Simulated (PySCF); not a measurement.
C₆H₁₄O₂Si

```xyz
23

C     0.0699    2.3186    1.1884
C    -0.4811    1.0989    0.4690
C    -1.1989    0.0952    1.3886
C    -1.0802   -1.2830    0.7045
C    -0.2619   -1.0476   -0.5753
C     0.5427    0.2289   -0.2864
Si    2.1492   -0.1269    0.6076
O     1.7906   -0.6357    2.1514
O     2.9801   -1.3678   -0.1405
H    -0.7396    2.8967    1.6608
H     0.7697    2.0253    1.9887
H     0.6026    2.9936    0.4999
H    -1.2094    1.4459   -0.2882
H    -2.2418    0.3967    1.5718
H    -0.6910    0.0725    2.3647
H    -2.0591   -1.7326    0.4801
H    -0.5515   -1.9834    1.3676
H     0.3657   -1.9082   -0.8536
H    -0.9375   -0.8547   -1.4264
H     0.8591    0.7217   -1.2254
H     3.0551    1.0678    0.6211
H     2.5073   -1.0670    2.6264
H     3.7365   -1.1185   -0.6768
```

Geometry: PBE0-D3(BJ)/def2-SVP.

Level of theory: PBE0/pcSseg-1, SCF density, gas phase, non-relativistic (PySCF 2.14.0).

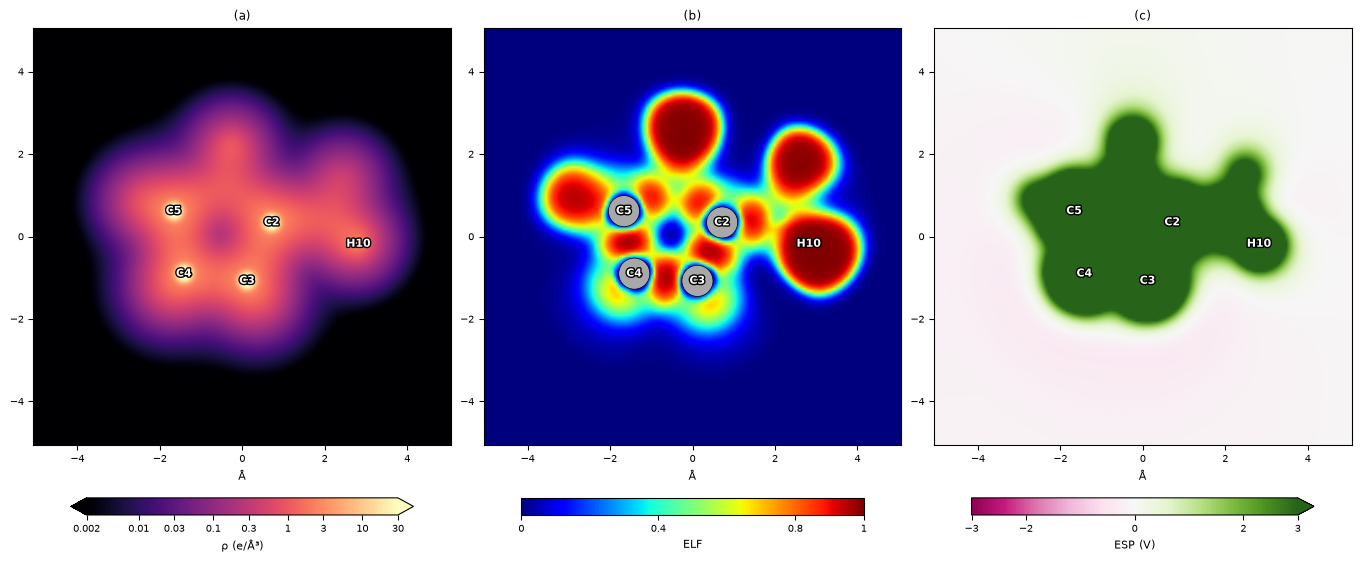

Figure 1. (a) total electron density; (b) electron localisation function; (c) molecular electrostatic potential on the plane of atoms C3, C4 and C5. Grey discs cover the atomic cores in the ELF map.

**What does the map show?**

- Atoms in the plane: C and H.
- C–C (1.54 Å): ρ is about 1.6 e/Å³ halfway; the ELF peaks at about 0.95 between the atoms; localised, covalent bonding.
- In this plane, outside the dense part of the molecule, the potential is most negative (−0.3 V) near H14, which lies off the plane.

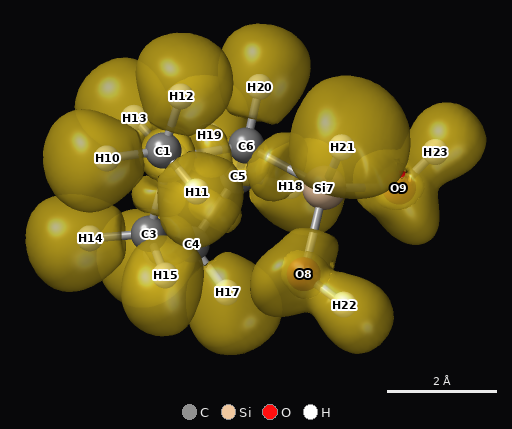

Figure 2. Isosurface of the ELF at 0.75 (yellow), seen from one side. Core shells and regions of very low density are left out.

**What do the ELF domains correspond to?**

The surface consists of six regions between bonded C–C atoms (shared pairs), one region between bonded C–Si atoms (shared pairs), twelve regions around hydrogen nuclei and two joined regions spread over several atoms (H, O), in which their bonds and any lone pairs are merged. Profiles from the grid: C–C (1.52 Å): the ELF peaks at about 0.95 between the atoms (localised, covalent bonding). Si–O (1.66 Å): the ELF peaks at about 0.85 between the atoms; a shared but strongly polarised pair.

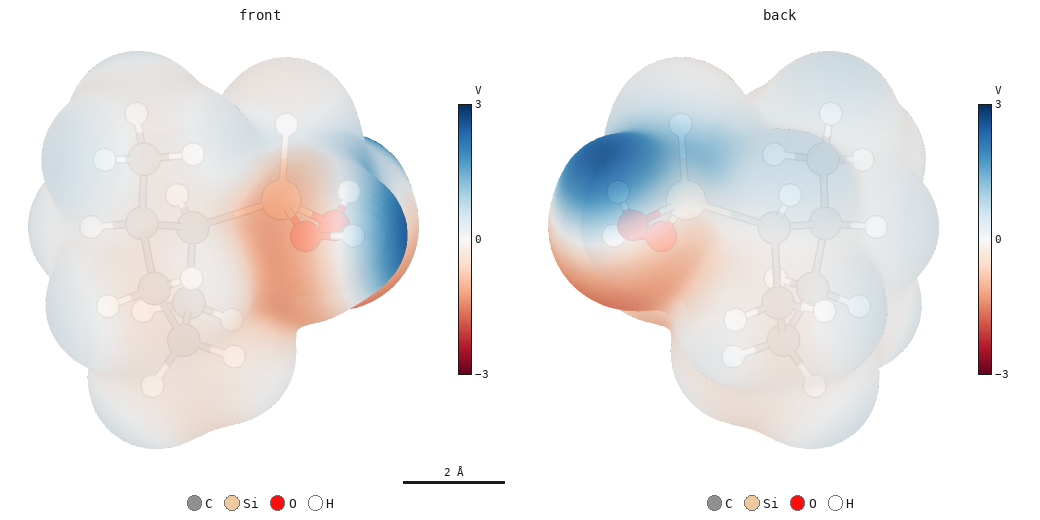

Figure 3. The molecular electrostatic potential painted on the density surface at 0.002 e/bohr³, seen from the front and from behind; red is negative and blue positive.

**Which sites attract a positive test charge, and which a negative one?**

A positive charge is drawn to the negative regions and a negative charge to the positive ones. The most negative region (about −1.5 V) lies over O9, the most positive (about +2.4 V) over H22 and H23. O9 is a likely acceptor of a hydrogen bond.

**What dipole moment does the calculation give?**

Its dipole moment is 1.77 D.

Run time: the PBE0/pcSseg-1 NMR shielding run behind this (23 atoms in its input) needed 58 s of wall time on one thread (processor not recorded).
